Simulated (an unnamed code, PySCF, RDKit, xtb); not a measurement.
**Solving AlBN, step by step**

Task: start from the formula AlBN (odd number of electrons), draw up candidate structures, narrow them down in stages, and characterise the one that lies lowest at 298.15 K.

The funnel: GFN2-xTB relaxations, single points with a density functional, relaxations at r2SCAN-D4/def2-SVP, harmonic vibrations, and a last energy at a higher level. All values are calculated.

## Step 1: Possible bonding patterns

All bonding patterns within simple valence rules are listed by program: one Lewis structure each, at most two rings and one unusual centre or charged pair. O–O, O–halogen and N–halogen bonds and N–N–N chains are not drawn. That gives 3 candidates.

```
label         SMILES     spin
 c002  [B]1=[N][Al]1  doublet
 c478    [N]=[B][Al]  doublet
 c791    [B]=[N][Al]  doublet
```

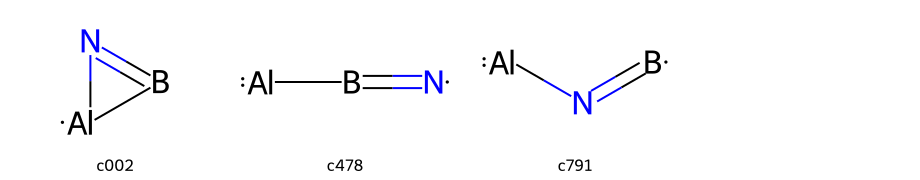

Structural formulas of the candidates.

Candidates are built by distance geometry, with a force field where one applies, in up to four conformers (letters a to d). 2 starts with atoms placed at random are added, to find patterns that the rules miss.

## Step 2: Cheap relaxation of all starts

All 5 starts are relaxed the same way. One of them, c478a (enumerated, embedded by distance geometry and UFF), in full:

The input, start.xyz:

```xyz
3
c478a
Al    -2.201672     0.159455     3.544722
B     -1.608822     0.188255     1.495464
N     -0.286207     0.812607     0.941148
```

Launch:

```sh
$ xtb start.xyz --gfn 2 --opt --uhf 1
```

Log, cut to the lines that bear on the results:

```text
* xtb version 6.7.1
[...]
          :  # basis functions                  18          :
[...]
          :  # electrons                        11          :
[...]
          :  Hamiltonian                  GFN2-xTB          :
[...]
          :  net charge                          0          :
          :  unpaired electrons                  1          :
[...]
   *** convergence criteria satisfied after 25 iterations ***
[...]
   *** GEOMETRY OPTIMIZATION CONVERGED AFTER 29 ITERATIONS ***
[...]
   *** convergence criteria satisfied after 3 iterations ***
[...]
         ::                     SUMMARY                     ::
         :::::::::::::::::::::::::::::::::::::::::::::::::::::
         :: total energy              -5.108830330924 Eh    ::
         :: gradient norm              0.000923259222 Eh/a0 ::
         :: HOMO-LUMO gap              2.308781331071 eV    ::
         ::.................................................::
         :: SCC energy                -5.179301126546 Eh    ::
         :: -> isotropic ES            0.025297317109 Eh    ::
         :: -> anisotropic ES          0.005846685358 Eh    ::
         :: -> anisotropic XC         -0.000699619488 Eh    ::
         :: -> dispersion             -0.001788081831 Eh    ::
         :: repulsion energy           0.070470795622 Eh    ::
         :: add. restraining           0.000000000000 Eh    ::
         :: total charge              -0.000000000000 e     ::
         :::::::::::::::::::::::::::::::::::::::::::::::::::::
[...]
         6        1.0000           -0.2910850              -7.9208 (HOMO)
         7                         -0.2062389              -5.6120 (LUMO)
[...]
          | TOTAL ENERGY               -5.108830330924 Eh   |
          | GRADIENT NORM               0.000923259222 Eh/α |
          | HOMO-LUMO GAP               2.308781331071 eV   |
           -------------------------------------------------
[...]
```

## Step 3: The minima found

5 of the 5 relaxations converged; 4 ended on a minimum already found. 1 distinct structure remains:

```
label             start  SMILES after     spin  energy (kcal/mol)
c791a  drawn and random   [B]=[N][Al]  doublet                0.0
```

GFN2-xTB has no spin polarisation, so it can't rank spin states and is rough for open shells.

## Step 4: Screening with a density functional

A choice of the minima (the low ones first, few conformers of a pattern, up to a cap) and the lowest that fell apart get a single point at r2SCAN-D4/def2-SVP on the tight-binding geometry, and one at HF/STO-3G for comparison. The first, c791a:

The input, input.yaml:

```yaml
crystal:
  periodic: [false, false, false]
  atoms:
    - {symbol: Al, position_ang: [-2.096685, -0.160745, 0.674655]}
    - {symbol: B, position_ang: [-0.718263, 0.835361, 3.193881]}
    - {symbol: "N", position_ang: [-1.297614, 0.417152, 2.138253]}
basis:
  gaussian: {orbitals: def2-SVP}
magnetization: {spin_polarized: true, initial_magnetization: 1}
hamiltonian: {xc: {name: r2SCAN}, dispersion: d4}
scf: {lower_state_search: "off"}
```

Launch:

```sh
$ dft run input.yaml --threads 1 --pin off --max-ram 2610MiB --events-out events.jsonl --progress --plain --runs-dir runs
```

Log, cut to the lines that bear on the results:

```text
Warning: RAYON_NUM_THREADS=1 ignored (pool sized by the plan → 1); use --threads N
Functional definition: r2SCAN
  name "r2SCAN"
[...]
519 factors; their error is unknown
[...]
mean field -8755.55077229 eV, -321.7605561563 hartree, gradient 2.9e-6 eV, S^2 0.768140; 0 other end points of the search recorded, 0 dependent functions left out
reference -8755.55078471 eV, -321.7605566126 hartree; 13, 12 occupied and 33, 34 virtual orbitals, 519 factors
Total energy: -8755.56721590 eV, -321.7611604478 hartree
Checks for a lower state left out: stability, starts, cluster_reference, orbital_swaps, neighbouring_geometries, increment
```

It took 1.9 s on 1 thread of Intel Xeon at 2.50GHz (Skylake/Cascade Lake), shared host.

Relative energies in kcal/mol, each column from its lowest structure that stays in one piece:

```
label       SMILES     spin  GFN2-xTB  HF/STO-3G  r2SCAN-D4/def2-SVP
c791a  [B]=[N][Al]  doublet       0.0        0.0                 0.0
```

## Step 5: Third filter: density-functional geometries

1 candidate is relaxed at r2SCAN-D4/def2-SVP (chosen among the lowest in one piece). The first, c791a:

The input, job.py:

```python
from pyscf import gto, dft
from pyscf.geomopt.geometric_solver import kernel as optimise

mol = gto.M(
    atom=[
    ('Al', (-2.096685, -0.160745, 0.674655)),
    ('B', (-0.718263, 0.835361, 3.193881)),
    ('N', (-1.297614, 0.417152, 2.138253)),
],
    max_memory=1860,
    spin=1,
    verbose=3,
    basis='def2-svp',
)

mf = dft.UKS(mol, xc='r2scan')
mf = mf.density_fit(auxbasis='def2-universal-jkfit')
mf.disp = 'd4'
mf.max_cycle = 100
mf.conv_tol = 1e-10
mf.grids.level = 4
converged, mol_eq = optimise(mf, maxsteps=100, convergence_set='GAU_TIGHT')
print('converged:', converged)
print(mol_eq.tostring())

mf.reset(mol_eq)
mol = mol_eq
mf.kernel()
if not mf.converged:
    mf = mf.newton().run(mf.mo_coeff, mf.mo_occ)
e_final = mf.e_tot
print('E = %.10f Eh' % e_final)
```

Launch:

```sh
$ OMP_NUM_THREADS=1 python job.py
```

Log:

```text
#|     Arguments passed to driver run_optimizer():      |#
convergence_set           GAU_TIGHT
maxiter                   100
----------------------------------------------------------
Custom engine selected.
Bonds will be generated from interatomic distances less than 1.20 times sum of covalent radii
9 internal coordinates being used (instead of 9 Cartesians)
Internal coordinate system (atoms numbered from 1):
Distance 1-3
Distance 2-3
LinearAngleX 1-3-2
LinearAngleY 1-3-2
Translation-X 1-3
Translation-Y 1-3
Translation-Z 1-3
Rotation-A 1-3
Rotation-B 1-3
Rotation-C 1-3
> ===== Optimization Info: ====
> Job type: Energy minimization
> Maximum number of optimization cycles: 100
> Initial / maximum trust radius (Angstrom): 0.100 / 0.300
> Convergence Criteria:
> Will converge when all 5 criteria are reached:
>  |Delta-E| < 1.00e-06
>  RMS-Grad  < 1.00e-05
>  Max-Grad  < 1.50e-05
>  RMS-Disp  < 4.00e-05
>  Max-Disp  < 6.00e-05
> === End Optimization Info ===

Geometry optimization cycle 1
Cartesian coordinates (Angstrom)
 Atom        New coordinates             dX        dY        dZ
  Al  -2.096685  -0.160745   0.674655    0.000000  0.000000  0.000000
   B  -0.718263   0.835361   3.193881    0.000000  0.000000  0.000000
   N  -1.297614   0.417152   2.138253    0.000000  0.000000  0.000000

WARN: Mole.unit (angstrom) is changed to Bohr

WARN: HOMO -0.214944638200974 >= LUMO -0.214944638200972

converged SCF energy = -321.761187819185  <S^2> = 0.76811215  2S+1 = 2.0180309
--------------- DFUKS_Scanner gradients ---------------
         x                y                z
0 Al     0.0086679738     0.0062642814     0.0158502754
1 B    -0.0010254388    -0.0007739233    -0.0019616191
2 N    -0.0075371253    -0.0054350992    -0.0137500096
----------------------------------------------
cycle 1: E = -321.761187819  dE = -321.761  norm(grad) = 0.0254267
Step    0 : Gradient = 1.468e-02/1.912e-02 (rms/max) Energy = -321.7611878192
Hessian Eigenvalues: 5.00000e-02 5.00000e-02 5.00000e-02 ... 2.50000e-01 2.90960e-01 7.47346e-01

Geometry optimization cycle 2
Cartesian coordinates (Angstrom)
 Atom        New coordinates             dX        dY        dZ
  Al  -2.108126  -0.169235   0.653395   -0.011441 -0.008490 -0.021260
   B  -0.714080   0.839066   3.203130    0.004183  0.003705  0.009249
   N  -1.293703   0.420183   2.145862    0.003911  0.003031  0.007609
converged SCF energy = -321.761921351118  <S^2> = 0.7689666  2S+1 = 2.0188775
--------------- DFUKS_Scanner gradients ---------------
         x                y                z
0 Al     0.0017568733     0.0012709226     0.0031980457
1 B     0.0006375314     0.0004256695     0.0010723167
2 N    -0.0023050470    -0.0016551802    -0.0041656517
----------------------------------------------
cycle 2: E = -321.761921351  dE = -0.000733532  norm(grad) = 0.00648632
Step    1 : Displace = 1.676e-02/2.368e-02 (rms/max) Trust = 1.000e-01 (=) Grad = 3.745e-03/5.040e-03 (rms/max) E (change) = -321.7619213511 (-7.335e-04) Quality = 1.167
Hessian Eigenvalues: 4.99458e-02 5.00000e-02 5.00000e-02 ... 2.49988e-01 2.50029e-01 7.56798e-01

Geometry optimization cycle 3
Cartesian coordinates (Angstrom)
 Atom        New coordinates             dX        dY        dZ
  Al  -2.111239  -0.171879   0.647245   -0.003112 -0.002644 -0.006150
   B  -0.714876   0.839493   3.203801   -0.000796  0.000427  0.000671
   N  -1.293342   0.420754   2.147182    0.000361  0.000572  0.001320
converged SCF energy = -321.761956642283  <S^2> = 0.76912033  2S+1 = 2.0190298
--------------- DFUKS_Scanner gradients ---------------
         x                y                z
0 Al     0.0001959263     0.0001431689     0.0003421857
1 B     0.0000686789     0.0000159198     0.0000380204
2 N    -0.0001834209    -0.0001231614    -0.0002899591
----------------------------------------------
cycle 3: E = -321.761956642  dE = -3.52912e-05  norm(grad) = 0.000561498
Step    2 : Displace = 3.924e-03/5.511e-03 (rms/max) Trust = 1.414e-01 (+) Grad = 3.242e-04/4.195e-04 (rms/max) E (change) = -321.7619566423 (-3.529e-05) Quality = 1.056
Hessian Eigenvalues: 4.90304e-02 5.00000e-02 5.00000e-02 ... 2.49988e-01 2.50262e-01 7.58507e-01

Geometry optimization cycle 4
Cartesian coordinates (Angstrom)
 Atom        New coordinates             dX        dY        dZ
  Al  -2.111987  -0.172810   0.645395   -0.000748 -0.000932 -0.001850
   B  -0.716301   0.839393   3.203174   -0.001426 -0.000100 -0.000627
   N  -1.294141   0.420468   2.146348   -0.000799 -0.000286 -0.000835
converged SCF energy = -321.761956924676  <S^2> = 0.76914001  2S+1 = 2.0190493
--------------- DFUKS_Scanner gradients ---------------
         x                y                z
0 Al     0.0000158445     0.0000133837     0.0000143784
1 B     0.0000507027     0.0000039033     0.0000085897
2 N     0.0000136001     0.0000180335     0.0000657669
----------------------------------------------
cycle 4: E = -321.761956925  dE = -2.82393e-07  norm(grad) = 9.01784e-05
Step    3 : Displace = 4.797e-04/6.716e-04 (rms/max) Trust = 2.000e-01 (+) Grad = 5.206e-05/6.954e-05 (rms/max) E (change) = -321.7619569247 (-2.824e-07) Quality = 0.488
Hessian Eigenvalues: 2.35788e-02 5.00000e-02 5.00000e-02 ... 2.49988e-01 3.02425e-01 7.59067e-01

[... 6 lines left out ...]
converged SCF energy = -321.761956802713  <S^2> = 0.76915092  2S+1 = 2.0190601
[... 16 lines left out ...]
converged SCF energy = -321.761956790816  <S^2> = 0.76915244  2S+1 = 2.0190616
[... 17 lines left out ...]
converged SCF energy = -321.761956900863  <S^2> = 0.76914856  2S+1 = 2.0190578
[... 16 lines left out ...]
converged SCF energy = -321.761956938078  <S^2> = 0.76914625  2S+1 = 2.0190555
[... 16 lines left out ...]
converged SCF energy = -321.761956967336  <S^2> = 0.76914279  2S+1 = 2.019052
[... 16 lines left out ...]
converged SCF energy = -321.76195697081  <S^2> = 0.76914062  2S+1 = 2.0190499
[... 16 lines left out ...]
converged SCF energy = -321.761956970644  <S^2> = 0.7691394  2S+1 = 2.0190487
[... 16 lines left out ...]
converged SCF energy = -321.761956960372  <S^2> = 0.7691386  2S+1 = 2.0190479
[... 17 lines left out ...]
converged SCF energy = -321.761956960304  <S^2> = 0.76913852  2S+1 = 2.0190478
[... 16 lines left out ...]
converged SCF energy = -321.761956960134  <S^2> = 0.76913845  2S+1 = 2.0190477
[... 16 lines left out ...]
converged SCF energy = -321.76195696001  <S^2> = 0.76913877  2S+1 = 2.0190481
[... 16 lines left out ...]
converged SCF energy = -321.761956959842  <S^2> = 0.76913885  2S+1 = 2.0190481
[... 16 lines left out ...]
converged SCF energy = -321.761956959364  <S^2> = 0.76913976  2S+1 = 2.019049
[... 16 lines left out ...]
converged SCF energy = -321.761956959339  <S^2> = 0.76913905  2S+1 = 2.0190483
[... 16 lines left out ...]
converged SCF energy = -321.761956959109  <S^2> = 0.76913891  2S+1 = 2.0190482
[... 16 lines left out ...]
converged SCF energy = -321.761956958992  <S^2> = 0.7691393  2S+1 = 2.0190486
[... 16 lines left out ...]
converged SCF energy = -321.761956958761  <S^2> = 0.7691393  2S+1 = 2.0190486
[... 16 lines left out ...]
converged SCF energy = -321.761956958551  <S^2> = 0.76913952  2S+1 = 2.0190488
[... 16 lines left out ...]
converged SCF energy = -321.76195695828  <S^2> = 0.76913941  2S+1 = 2.0190487
[... 16 lines left out ...]
converged SCF energy = -321.761956958076  <S^2> = 0.76913972  2S+1 = 2.019049
[... 16 lines left out ...]
converged SCF energy = -321.761956957802  <S^2> = 0.76913964  2S+1 = 2.0190489
[... 16 lines left out ...]
converged SCF energy = -321.761956957575  <S^2> = 0.7691399  2S+1 = 2.0190492
[... 16 lines left out ...]
converged SCF energy = -321.761956957297  <S^2> = 0.76913981  2S+1 = 2.0190491
[... 16 lines left out ...]
converged SCF energy = -321.761956957069  <S^2> = 0.76914006  2S+1 = 2.0190493
[... 16 lines left out ...]
converged SCF energy = -321.7619569568  <S^2> = 0.76913997  2S+1 = 2.0190493
[... 16 lines left out ...]
converged SCF energy = -321.761956956573  <S^2> = 0.76914019  2S+1 = 2.0190495
[... 16 lines left out ...]
converged SCF energy = -321.761956956316  <S^2> = 0.76914011  2S+1 = 2.0190494
[... 16 lines left out ...]
converged SCF energy = -321.7619569561  <S^2> = 0.7691403  2S+1 = 2.0190496
[... 16 lines left out ...]
converged SCF energy = -321.76195695586  <S^2> = 0.76914022  2S+1 = 2.0190495
[... 16 lines left out ...]
converged SCF energy = -321.761956955653  <S^2> = 0.76914039  2S+1 = 2.0190497
[... 3 lines left out ...]
1 B     0.0000440496     0.0000030239     0.0000240586
2 N     0.0000170923     0.0000138522     0.0000252448
----------------------------------------------
cycle 34: E = -321.761956956  dE = 2.06796e-10  norm(grad) = 7.64939e-05
Step   33 : Displace = 4.001e-06/5.492e-06 (rms/max) Trust = 4.000e-06 (=) Grad = 1.152e-05/1.545e-05 (rms/max) E (change) = -321.7619569557 (+2.068e-10) Quality = -0.645
Hessian Eigenvalues: 2.60125e-02 5.00000e-02 5.00000e-02 ... 2.49990e-01 1.06515e+00 3.55458e+00

Geometry optimization cycle 35
Cartesian coordinates (Angstrom)
 Atom        New coordinates             dX        dY        dZ
  Al  -2.116078  -0.175100   0.641950   -0.000007  0.000001  0.000002
   B  -0.720235   0.838155   3.199168    0.000002 -0.000000 -0.000000
   N  -1.296986   0.419197   2.141750    0.000006 -0.000000 -0.000002
converged SCF energy = -321.761956955433  <S^2> = 0.76914039  2S+1 = 2.0190497
--------------- DFUKS_Scanner gradients ---------------
         x                y                z
0 Al     0.0000184718     0.0000180128     0.0000385003
1 B     0.0000436943     0.0000028293     0.0000235796
2 N     0.0000177184     0.0000142364     0.0000261935
----------------------------------------------
cycle 35: E = -321.761956955  dE = 2.20155e-10  norm(grad) = 7.63141e-05
Step   34 : Displace = 4.003e-06/5.540e-06 (rms/max) Trust = 4.000e-06 (=) Grad = 1.113e-05/1.485e-05 (rms/max) E (change) = -321.7619569554 (+2.202e-10) Quality = -0.701
Hessian Eigenvalues: 2.60125e-02 5.00000e-02 5.00000e-02 ... 2.49990e-01 1.06515e+00 3.55458e+00

Geometry optimization cycle 36
Cartesian coordinates (Angstrom)
 Atom        New coordinates             dX        dY        dZ
  Al  -2.116086  -0.175099   0.641952   -0.000007  0.000001  0.000002
   B  -0.720234   0.838155   3.199168    0.000002 -0.000000 -0.000000
   N  -1.296981   0.419196   2.141748    0.000006 -0.000001 -0.000002
converged SCF energy = -321.761956955224  <S^2> = 0.76914041  2S+1 = 2.0190497
--------------- DFUKS_Scanner gradients ---------------
         x                y                z
0 Al     0.0000179950     0.0000177424     0.0000378304
1 B     0.0000438306     0.0000029841     0.0000239836
2 N     0.0000180583     0.0000143524     0.0000264575
----------------------------------------------
cycle 36: E = -321.761956955  dE = 2.08615e-10  norm(grad) = 7.62042e-05
Step   35 : Displace = 4.004e-06/5.545e-06 (rms/max) Trust = 4.000e-06 (=) Grad = 1.082e-05/1.454e-05 (rms/max) E (change) = -321.7619569552 (+2.086e-10) Quality = -0.671
Hessian Eigenvalues: 2.60125e-02 5.00000e-02 5.00000e-02 ... 2.49990e-01 1.06515e+00 3.55458e+00

Geometry optimization cycle 37
Cartesian coordinates (Angstrom)
 Atom        New coordinates             dX        dY        dZ
  Al  -2.116093  -0.175098   0.641955   -0.000007  0.000001  0.000002
   B  -0.720232   0.838154   3.199168    0.000002 -0.000000 -0.000000
   N  -1.296975   0.419195   2.141746    0.000006 -0.000001 -0.000002
converged SCF energy = -321.761956954707  <S^2> = 0.76914136  2S+1 = 2.0190506
--------------- DFUKS_Scanner gradients ---------------
         x                y                z
0 Al     0.0000173344     0.0000172710     0.0000366464
1 B     0.0000448435     0.0000037862     0.0000260169
2 N     0.0000177045     0.0000140228     0.0000256032
----------------------------------------------
cycle 37: E = -321.761956955  dE = 5.1773e-10  norm(grad) = 7.622e-05
Step   36 : Displace = 4.004e-06/5.565e-06 (rms/max) Trust = 4.000e-06 (=) Grad = 1.086e-05/1.484e-05 (rms/max) E (change) = -321.7619569547 (+5.177e-10) Quality = -1.690
Not rejecting step - trust below tmin = 4.000e-06
Hessian Eigenvalues: 1.69397e-02 5.00000e-02 5.00000e-02 ... 2.49990e-01 1.28589e+00 4.70156e+00

Geometry optimization cycle 38
Cartesian coordinates (Angstrom)
 Atom        New coordinates             dX        dY        dZ
  Al  -2.116101  -0.175097   0.641958   -0.000008  0.000001  0.000003
   B  -0.720230   0.838154   3.199167    0.000002 -0.000000 -0.000001
   N  -1.296969   0.419195   2.141743    0.000006 -0.000001 -0.000002
converged SCF energy = -321.761956954765  <S^2> = 0.76914051  2S+1 = 2.0190498
--------------- DFUKS_Scanner gradients ---------------
         x                y                z
0 Al     0.0000173760     0.0000173815     0.0000369386
1 B     0.0000432805     0.0000027129     0.0000233251
2 N     0.0000192249     0.0000149851     0.0000280008
----------------------------------------------
cycle 38: E = -321.761956955  dE = -5.82077e-11  norm(grad) = 7.59692e-05
Step   37 : Displace = 4.390e-06/6.160e-06 (rms/max) Trust = 4.000e-06 (=) Grad = 1.020e-05/1.363e-05 (rms/max) E (change) = -321.7619569548 (-5.821e-11) Quality = 0.175
Hessian Eigenvalues: 1.54226e-02 5.00000e-02 5.00000e-02 ... 2.49992e-01 1.29294e+00 6.20757e+00

Geometry optimization cycle 39
Cartesian coordinates (Angstrom)
 Atom        New coordinates             dX        dY        dZ
  Al  -2.116108  -0.175096   0.641960   -0.000007  0.000001  0.000003
   B  -0.720229   0.838154   3.199167    0.000002 -0.000000 -0.000000
   N  -1.296963   0.419194   2.141741    0.000006 -0.000001 -0.000002
converged SCF energy = -321.761956954567  <S^2> = 0.76914046  2S+1 = 2.0190497
--------------- DFUKS_Scanner gradients ---------------
         x                y                z
0 Al     0.0000172064     0.0000172665     0.0000366540
1 B     0.0000429520     0.0000025392     0.0000228995
2 N     0.0000197224     0.0000152739     0.0000287082
----------------------------------------------
cycle 39: E = -321.761956955  dE = 1.9736e-10  norm(grad) = 7.58936e-05
Step   38 : Displace = 4.002e-06/5.596e-06 (rms/max) Trust = 4.000e-06 (=) Grad = 1.001e-05/1.333e-05 (rms/max) E (change) = -321.7619569546 (+1.974e-10) Quality = -0.658
Hessian Eigenvalues: 1.54226e-02 5.00000e-02 5.00000e-02 ... 2.49992e-01 1.29294e+00 6.20757e+00

Geometry optimization cycle 40
Cartesian coordinates (Angstrom)
 Atom        New coordinates             dX        dY        dZ
  Al  -2.116116  -0.175095   0.641963   -0.000007  0.000001  0.000003
   B  -0.720227   0.838153   3.199167    0.000002 -0.000000 -0.000000
   N  -1.296957   0.419194   2.141739    0.000006 -0.000001 -0.000002
converged SCF energy = -321.761956954385  <S^2> = 0.76914056  2S+1 = 2.0190498
--------------- DFUKS_Scanner gradients ---------------
         x                y                z
0 Al     0.0000168578     0.0000170908     0.0000362231
1 B     0.0000430054     0.0000026352     0.0000231547
2 N     0.0000200168     0.0000153543     0.0000288818
----------------------------------------------
cycle 40: E = -321.761956954  dE = 1.82354e-10  norm(grad) = 7.58388e-05
Step   39 : Displace = 4.002e-06/5.598e-06 (rms/max) Trust = 4.000e-06 (=) Grad = 9.807e-06/1.311e-05 (rms/max) E (change) = -321.7619569544 (+1.824e-10) Quality = -0.613
Hessian Eigenvalues: 1.54226e-02 5.00000e-02 5.00000e-02 ... 2.49992e-01 1.29294e+00 6.20757e+00
Converged! =D

converged: True
Al         -2.11611556       -0.17509518        0.64196308
B          -0.72022709        0.83815323        3.19916653
N          -1.29695712        0.41919372        2.14173854

WARN: HOMO -0.216115487001641 >= LUMO -0.216115487001639

converged SCF energy = -321.761956954368  <S^2> = 0.76913977  2S+1 = 2.0190491
E = -321.7619569544 Eh
```

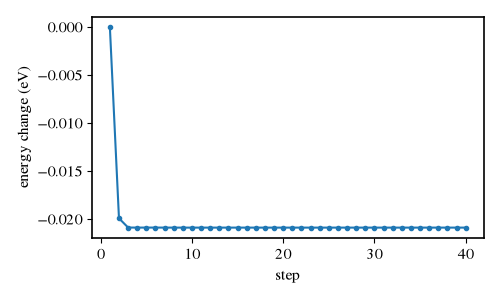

Energy along the run, all evaluated steps.

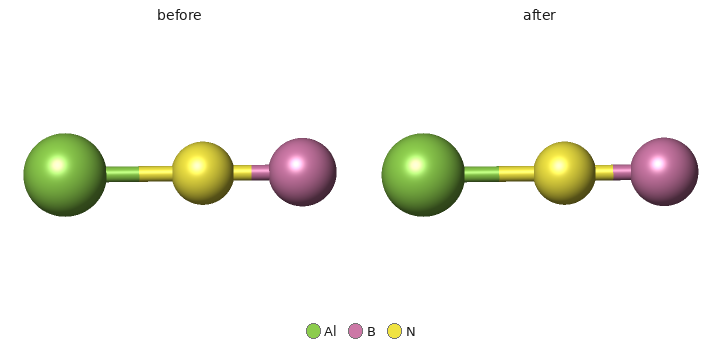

Before and after, at one scale.

After the run. Bond lengths: Al1–N3 1.809 Å, B2–N3 1.275 Å. Angles: Al1–N3–B2 180.0°.

(Continued in part 2 of 2.)
